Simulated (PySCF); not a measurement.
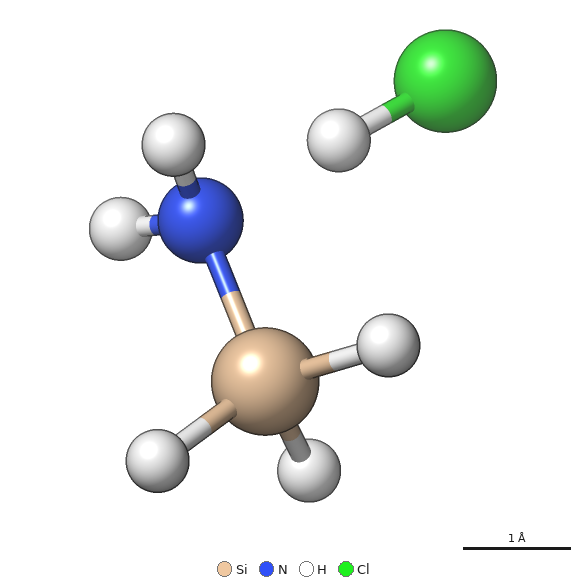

Figure made from data computed with PySCF.

A ball-and-stick model of a molecule.

**Give the formula.**

ClH₆NSi, 9 atoms: 1 chlorine, 6 hydrogen, 1 nitrogen and 1 silicon. Judged by distances it falls into 2 fragments: H5NSi, HCl.

**What is the point group of this geometry?**

Cs.

**Count the bonded pairs by element.**

3 Si–H, 2 N–H, 1 N–Si, 1 Cl–H. Sticks follow a distance rule.

**How many atoms are distinct by symmetry?**

7: 1 Si, 1 N, 2 H, 1 H, 1 H, 1 Cl, 2 H.

Timing: a run of the PBE0-D4/def2-TZVP calculation behind this (9 atoms in its input) took 94 s of wall time on 4 threads of Arm Neoverse V1. The host was shared with other jobs, which can slow a run.
